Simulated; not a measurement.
Single-point calculation of PaAs₃

- system: PaAs₃ (Pm-3m, 4 atoms in the cell)
- method: DFT PBEsol, scalar-relativistic, plane waves, PAW, spin-polarised

The structure was built on a prototype by a generator; it need not be a known phase. It belongs to a series of runs on one base structure; here: volume 23.536 Å³/atom. Figures and captions count atoms from 1; the log counts them from 0 in places.

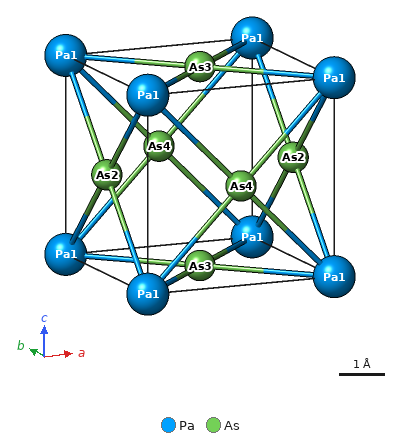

Fig. 1: The structure as given in the input (ball-and-stick view of the cell of the calculation, seen slightly off an axis; atoms are numbered from 1 in the order of the input).

Results in brief:

```tsv
quantity	value
outcome	converged
space group (tolerance 0.01 Å)	Pm-3m (221)
electrons treated	58
free energy	−27907.3858 eV
Fermi energy	12.569 eV
gap on the k-point mesh	none (metallic)
net moment of the cell	0.00 μB
integrated absolute moment	0.00 μB
pressure	−14.93 GPa
largest force (length of the vector)	under 0.001 eV/Å
hardware	4 threads of an Arm (aarch64) CPU, shared host
wall time	4.9 s (CPU time 16 s)
peak memory	0.5 GiB
```

Notes:

Warnings of the run: some starting moments were not kept. Spin–orbit coupling is left out, which matters for Pa. The cell is under a tension of 14.9 GPa at this level, so it is not at its equilibrium volume.

Input:
```yaml
crystal:
  lattice:
    - [4.5491359306, 0.0, 0.0]
    - [0.0, 4.5491359306, 0.0]
    - [0.0, 0.0, 4.5491359306]
  atoms:
    - { symbol: Pa, position: [0.0, 0.0, 0.0], spin: 0.05 }
    - { symbol: As, position: [0.0, 0.5, 0.5] }
    - { symbol: As, position: [0.5, 0.5, 0.0] }
    - { symbol: As, position: [0.5, 0.0, 0.5] }
basis:
  ecutwfc: 420
  ecutrho_ratio: 4
kpoints:
  mp_grid: { grid: [4, 4, 4] }
hamiltonian:
  xc: pbesol
scf:
  occupations: { method: gaussian, width: 0.05 }
output:
  forces: true
  stress: true
  eigenvalues: true
  populations: true
magnetization:
  spin_polarized: true
```

Run as:
```bash
dft run input.yaml --threads 4 --pin off --max-ram 4096MiB --backend cpu --events-out ev --progress --plain --runs-dir out
```

What the program printed:
```
Warning: where an SCF of this run starts from atoms to list the orders of its open shells, Pa (site 0, from 0) starts with 1.24 μB on its 5f shell, in the place of the 0.05 μB that the deck gives it: an open f shell starts with all that it can hold by Hund's first rule. To start from spheres of the given moment, type scf.initial_density.shell_occupations: []
Pa: projections on atomic orbitals take those of the free atom [Xe 4f14 5d10] 5f2 6s2 6p6 6d1 7s2, of charge +0.00 (hamiltonian.pseudopotentials.projection_atoms); the dataset's partial waves leave at most 6.5e-5 of an orbital's norm unspanned inside its sphere
band count auto-derived: 39 (N_el = 58.0; filled up to band 29; 35 by the electrons, moments and atoms)
Engine: dft, aarch64-unknown-linux-gnu
Pseudopotentials: kind: paw
Pseudopotential: Pa, paw, valence charge 13, recommended cutoff 420 eV (normal), Pa.paw
Pseudopotential: As, paw, valence charge 15, recommended cutoff 420 eV (normal), As.paw
Functional definition: PBEsol
  exchange = pbesol_x
  correlation = pbesol_c
Crystal: 4 atoms, lattice volume = 94.143 Å³
Basis set: ecut = 420 eV, 1839 PW (Γ), exchange–correlation on 64×64×64 points (8 copies of the dense FFT grid, shifted against one another)
Bands: 39, of which v1, the nominal top of the filled ones, is band 29 counted from 1 (28 counted from 0)
Symmetry: 48 space group operations
Space group: Pm-3m (ITA 221), of the structure as read, at distance tolerance 4.5e-5 Å
Magnetic group: BNS 221.92 (UNI 1594), of the structure as read, at distance tolerance 4.5e-5 Å
k-points: 10 of 64
Non-local potential: Pa, projectors of the file, l = 0: 3, l = 1: 2, l = 2: 2, l = 3: 3
Non-local potential: As, projectors of the file, l = 0: 2, l = 1: 2, l = 2: 3, l = 3: 1
PAW form: soft (Blöchl's): semilocal exchange-correlation on the pseudo side does not see the compensation charge
PAW frozen core: Pa, regenerated for the run's functional, and the local potential with it (the file was generated under x = pbe(κ = 0.804, μ = 0.2195149727645171), c = pbe(β = 0.06672455060314922))
PAW frozen core: As, regenerated for the run's functional, and the local potential with it (the file was generated under x = pbe(κ = 0.804, μ = 0.2195149727645171), c = pbe(β = 0.06672455060314922))
PAW one-centre angular grid: Pa, 590 points (default); XC on 64 Gauss nodes
PAW one-centre angular grid: As, 590 points (default); XC on 64 Gauss nodes
Initial density: superposition of atomic densities (chi_scale 0.1, normalization cell, long waves kept (reshape's long-wave potential 0.00 eV rms))
Starting moments: Σ|m| = 0.05 μB on 1 of 4 sites
Initial wavefunctions: pseudopotential atomic-orbital guess
Functional: x = pbesol(κ = 0.804, μ = 0.12345679012345678), c = pbesol(β = 0.046)
iter 1 solved again at ethr=2.59e-3 eV; its pass at ethr=3.10e-3 eV (dr2=1.50e0 eV) is discarded
SCF iter   1: F=—  HF=-27907.837127 eV  |F-HF|=—  |Δ(HF+E_count)|=         —  Δρ=3.15e-2 (↑3.14e-2 ↓3.15e-2)  dr2=1.51e0  dr2_m=6.57e-1  M=0.125 μB ∫|m|=0.271 μB  β_m=0.30  ethr=2.59e-3  ⟨swp⟩=1.0  Hψ=3558  notcnv=0
Mixer restart at iter 1: flushing history
preconditioner: auto → Kerker (q_TF=auto, 2.517 Å⁻¹)  [metal: Δε(μ)=0.014 eV  Ē_g=6.049 eV  σ=0.050 eV  W_gap=0.16  n_scr=26 (ndim 8)  ℏωp=17.1 eV  f_vac=0.000  D(μ)=4.01/eV (n_scr^D=32)]
spin=Collinear: Kerker preconditioning applied to the charge; magnetization (m = ρ↑ − ρ↓) channel mixes plain (no charge-response kernel on spin).
SCF iter   2: F=—  HF=-27907.620831 eV  |F-HF|=—  |Δ(HF+E_count)|=   2.16e-1  Δρ=2.28e-2 (↑2.17e-2 ↓2.28e-2)  dr2=9.01e-1  dr2_m=3.13e-1  M=0.124 μB ∫|m|=0.250 μB  β_m=0.65  ethr=2.59e-3  ⟨swp⟩=1.9  Hψ=836  notcnv=0
SCF iter   3: F=—  HF=-27907.402287 eV  |F-HF|=—  |Δ(HF+E_count)|=   2.19e-1  Δρ=5.25e-3 (↑3.04e-3 ↓5.25e-3)  dr2=9.85e-2  dr2_m=6.43e-3  M=0.054 μB ∫|m|=0.091 μB  β_m=0.62  ethr=1.55e-3  ⟨swp⟩=2.2  Hψ=1177  notcnv=0  defer=10
SCF iter   4: F=—  HF=-27907.389369 eV  |F-HF|=—  |Δ(HF+E_count)|=   1.29e-2  Δρ=1.99e-3 (↑1.26e-3 ↓1.99e-3)  dr2=2.12e-2  dr2_m=3.09e-4  M=0.019 μB ∫|m|=0.035 μB  β_m=0.81  ethr=1.70e-4  ⟨swp⟩=3.0  Hψ=1604  notcnv=0  defer=63
SCF iter   5: F=—  HF=-27907.384928 eV  |F-HF|=—  |Δ(HF+E_count)|=   4.44e-3  Δρ=7.47e-4 (↑7.24e-4 ↓7.47e-4)  dr2=1.37e-3  dr2_m=2.05e-4  M=-0.004 μB ∫|m|=0.006 μB  β_m=0.87  ethr=3.66e-5  ⟨swp⟩=2.1  Hψ=1467  notcnv=0  defer=63
SCF iter   6: F=—  HF=-27907.385399 eV  |F-HF|=—  |Δ(HF+E_count)|=   4.72e-4  Δρ=2.82e-4 (↑2.28e-4 ↓2.82e-4)  dr2=4.04e-4  dr2_m=1.54e-6  M=-0.000 μB ∫|m|=0.001 μB  β_m=0.94  ethr=2.36e-6  ⟨swp⟩=2.1  Hψ=1101  notcnv=0  defer=63
SCF iter   7: F=—  HF=-27907.385764 eV  |F-HF|=—  |Δ(HF+E_count)|=   3.65e-4  Δρ=1.06e-4 (↑9.83e-5 ↓1.06e-4)  dr2=6.83e-5  dr2_m=3.30e-8  M=0.001 μB ∫|m|=0.001 μB  β_m=0.97  ethr=6.96e-7  ⟨swp⟩=2.0  Hψ=1371  notcnv=0  defer=63
SCF iter   8: F=—  HF=-27907.385776 eV  |F-HF|=—  |Δ(HF+E_count)|=   1.22e-5  Δρ=3.91e-5 (↑2.80e-5 ↓3.91e-5)  dr2=5.00e-6  dr2_m=5.34e-8  M=0.001 μB ∫|m|=0.001 μB  β_m=0.98  ethr=1.18e-7  ⟨swp⟩=2.0  Hψ=1362  notcnv=0  defer=63
SCF iter   9: F=—  HF=-27907.385785 eV  |F-HF|=—  |Δ(HF+E_count)|=   8.26e-6  Δρ=1.42e-5 (↑6.64e-6 ↓1.42e-5)  dr2=5.80e-7  dr2_m=1.97e-8  M=0.000 μB ∫|m|=0.000 μB  β_m=0.99  ethr=8.62e-9  ⟨swp⟩=2.0  Hψ=1362  notcnv=0  defer=63
SCF iter  10: F=—  HF=-27907.385786 eV  |F-HF|=—  |Δ(HF+E_count)|=   1.04e-6  Δρ=3.26e-6 (↑3.26e-6 ↓2.96e-6)  dr2=6.10e-8  dr2_m=4.32e-11  M=0.000 μB ∫|m|=0.000 μB  β_m=1.00  ethr=1.00e-9  ⟨swp⟩=2.0  Hψ=1362  notcnv=0  defer=63
SCF iter  11: F=-27907.385786 eV  HF=-27907.385786 eV  |F-HF|=6.85e-8  |Δ(HF+E_count)|=   9.44e-8  Δρ=3.40e-6 (↑3.40e-6 ↓3.05e-6)  dr2=7.75e-8  dr2_m=2.87e-11  M=-0.000 μB ∫|m|=0.000 μB  ethr=1.05e-10  ⟨swp⟩=6.7  Hψ=3482  notcnv=0
SCF 1 converged in 11 iterations: F = -27907.385786 eV  dr2 = 7.75e-8
  greatest PAW one-centre occupation: 0.999 electrons in one spin orbital (limit 2), on the As atom at site 1 (counted from 0), in its partial waves of l = 2
```

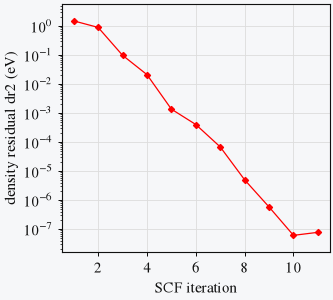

Fig. 2: Convergence of the self-consistent field: density residual dr2 against the SCF iteration. The residual falls almost steadily, with no more than small rises.

```
WARN: the starting moments were not kept: the SCF closed with an absolute magnetisation of 2.8e-5 μB, where they sum to 0.05 μB in size (1 site). That is at most 0.1 of that sum. Measured as dr2_m measures the in/out step, that magnetisation stands 2.9e-10 eV from none, at or under the dr2_threshold of 1.0e-7 eV: it is no larger than a step whose dr2_m would equal this threshold. The system may hold no moment; this SCF shows only that its start led to no more than that. To try another start: raise the starting moments (crystal.atoms[].spin, magnetization.per_species, magnetization.initial_magnetization, or on a non-collinear deck that types none of these the spinor_matrix: blocks that start its atoms; where the total moment is fixed, keep their sum and leave initial_magnetization as it is; typed ones take the place of any that the run laid by itself, positive ones on a crystal's lanthanoids without a Hubbard term where scf.initial_density.shell_occupations: [] is typed) or, if the notice of its spin-set hold's release reads "site moments contracting" or "site moments show no strong build", lengthen the hold (scf.mixing.spin_hold: { on: { confirm: 4 } }). Each may lead to a state that holds a moment. A second SCF, from the converged charge density, with the starting moments and any scf.initial_density.shell_occupations laid on it anew, would have followed, and was not run: the deck does not ask for one (magnetization.retry_lost_moments is false, the default). To let it run, set magnetization.retry_lost_moments: true and run the deck again, where that key's refused combinations let it; where memory then withholds it, that run's warning says so.
SCF converged after 11 iterations
Magnetization: -0.0000 μB (29.0000 up, 29.0000 down)
Absolute magnetization: 0.0000 μB (∫|ρ↑−ρ↓|, with the PAW one-centre terms)
Spin contamination: 0.0000 ħ² per cell (⟨S²⟩ above its minimum at these occupations)
Per-site moments (μB) at R_I (Å): [(-2.2370574916190617e-5, 1.3268990068399873), (8.380944162798158e-7, 1.3268990068399873), (8.380944164809727e-7, 1.3268990068399873), (8.380944164237616e-7, 1.3268990068399873)]
Free energy (F): -27907.385786 eV
Harris-Foulkes:  -27907.385786 eV  (|F-HF|=6.85e-8)
Internal energy: -27907.381381 eV  (E = F + TS)
E sigma→0 (E₀):  -27907.383584 eV
Entropy (-TS):   -0.004404 eV (-1.101 meV/atom)
Fermi energy:    12.568883 eV
--- Per-component energies (eV) ---
  E_band       = -642.042467
  E_kinetic    = 545.524498
  E_local      = -5257.888457  (includes V_loc(G=0)·N_el)
  E_nonlocal   = -1808.429410
  E_hartree    = 2849.784209
  E_xc         = -464.264208
  E_vxc        = -408.857572  (∫ρ·V_xc dr)
  E_paw        = -17661.855724  (= ΣΔE_a)
  E_vpaw       = 588.038858  (= ΣTr[D̂ρ^β])
  E_aug_tail   = 0.000029  (compensation charges beyond the density's cutoff)
  E_ewald      = -6113.309367
  E_core_change = 3.057048  (= ΣΔE_core)
  E_smearing   = -0.004404  (= −TS)
  E_closure    = 0.000000  (closes the sum)
  Σ components = -27907.385786   (vs F -27907.385786, Δ=0.00e0)
--- Forces (eV/Å), atoms counted from 1 ---
  atom   1  Pa    -0.00000000     0.00000000     0.00000000
  atom   2  As     0.00000000    -0.00000000     0.00000000
  atom   3  As     0.00000000    -0.00000000     0.00000000
  atom   4  As     0.00000000    -0.00000000     0.00000000
  max |Σ_I F_I| component: 1.24e-29 eV/Å
--- Stress (GPa, compression-positive) ---
      -14.927022       0.000000       0.000000
        0.000000     -14.927022       0.000000
       -0.000000       0.000000     -14.927022
  P = ⅓ Tr σ = -14.9270 GPa (-149.270 kbar)
--- Band table (eV; the first three rows and the last of 20) ---
  k-point 0 ↑: bands = ["-29.9662", "-23.2617", "-23.2492", "-23.2492", "-23.2279", "-23.2279", "-23.2279", "-23.2036", "-23.2036", "-23.2036", "-23.1203", "-23.1203", "-23.1203", "-23.1169", "-23.1169", "-23.1035", "-6.4251", "-6.4251", "-6.4251", "-0.4575", "3.2811", "3.2811", "8.7803", "8.7803", "8.7803", "11.2187", "11.2187", "11.2187", "13.0706", "13.1745", "13.1745", "13.3666", "13.3666", "13.3666", "13.6787", "13.6787", "13.6787", "14.0801", "14.6632"]
  k-point 1 ↑: bands = ["-29.9649", "-23.2603", "-23.2507", "-23.2491", "-23.2279", "-23.2244", "-23.2244", "-23.2072", "-23.2072", "-23.2036", "-23.1204", "-23.1204", "-23.1203", "-23.1168", "-23.1152", "-23.1052", "-6.5430", "-6.4122", "-6.4122", "0.0400", "2.6571", "3.4040", "8.7217", "8.7217", "9.1716", "10.0521", "10.8286", "10.8286", "12.8523", "13.0024", "13.1174", "13.1174", "13.2314", "13.4999", "13.7096", "13.7096", "13.8590", "14.3634", "14.4878"]
  k-point 2 ↑: bands = ["-29.9636", "-23.2579", "-23.2531", "-23.2491", "-23.2278", "-23.2159", "-23.2159", "-23.2158", "-23.2158", "-23.2036", "-23.1205", "-23.1205", "-23.1204", "-23.1167", "-23.1125", "-23.1078", "-6.6539", "-6.3993", "-6.3993", "1.0847", "1.4741", "3.5404", "8.6015", "8.6015", "9.2782", "10.2539", "10.7151", "10.7151", "11.4848", "12.9540", "13.0827", "13.0827", "13.1474", "13.2392", "13.6518", "13.6518", "13.8199", "13.8199", "14.0309"]
  k-point 9 ↓: bands = ["-29.9594", "-23.2538", "-23.2538", "-23.2538", "-23.2178", "-23.2178", "-23.2178", "-23.2140", "-23.2140", "-23.2140", "-23.1243", "-23.1178", "-23.1178", "-23.1114", "-23.1114", "-23.1114", "-6.5426", "-6.5426", "-6.5426", "1.9505", "1.9505", "1.9505", "6.8967", "8.8371", "8.8371", "8.8371", "12.5404", "12.5404", "12.5404", "12.9905", "12.9905", "12.9905", "13.2944", "13.8818", "15.5116", "15.5116", "15.5367", "15.5367", "15.6125"]
--- Löwdin populations: 4 sites ---
  site symbol       q [e]    m [muB]
     0     Pa     13.0535    -0.0000
     1     As     14.9467     0.0000
     2     As     14.9467     0.0000
     3     As     14.9467     0.0000
  spilling = 0.001836 (of n_electrons = 58.000000)
```

File populations.tsv:
```
# site	symbol	l	j	q_up	q_dn
# orbitals = lowdin
# n_electrons = 58.000000
# spilling = 0.001836
# projection_atom_Pa: [Xe 4f14 5d10] 5f2 6s2 6p6 6d1 7s2
0	Pa	0_6S	-	0.975275	0.975275
0	Pa	0_7S	-	0.254449	0.254450
0	Pa	1_6P	-	2.985873	2.985873
0	Pa	2_6D	-	1.353559	1.353560
0	Pa	3_5F	-	0.957589	0.957614
1	As	0_4S	-	0.866323	0.866323
1	As	1_4P	-	1.607648	1.607647
1	As	2_3D	-	4.999365	4.999365
2	As	0_4S	-	0.866323	0.866323
2	As	1_4P	-	1.607648	1.607647
2	As	2_3D	-	4.999365	4.999365
3	As	0_4S	-	0.866323	0.866323
3	As	1_4P	-	1.607648	1.607647
3	As	2_3D	-	4.999365	4.999365
```

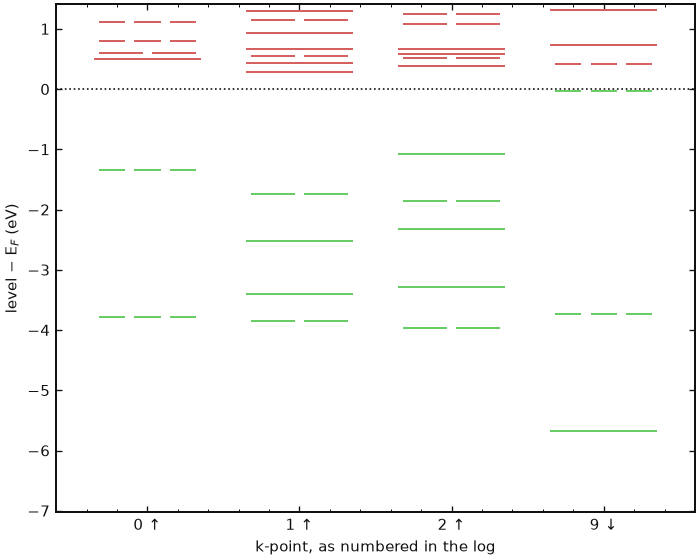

Fig. 3: Kohn–Sham levels near the Fermi level (dotted) at the few k-points that the log prints; levels within 0.02 eV of each other stand side by side. The system is metallic on the full mesh.
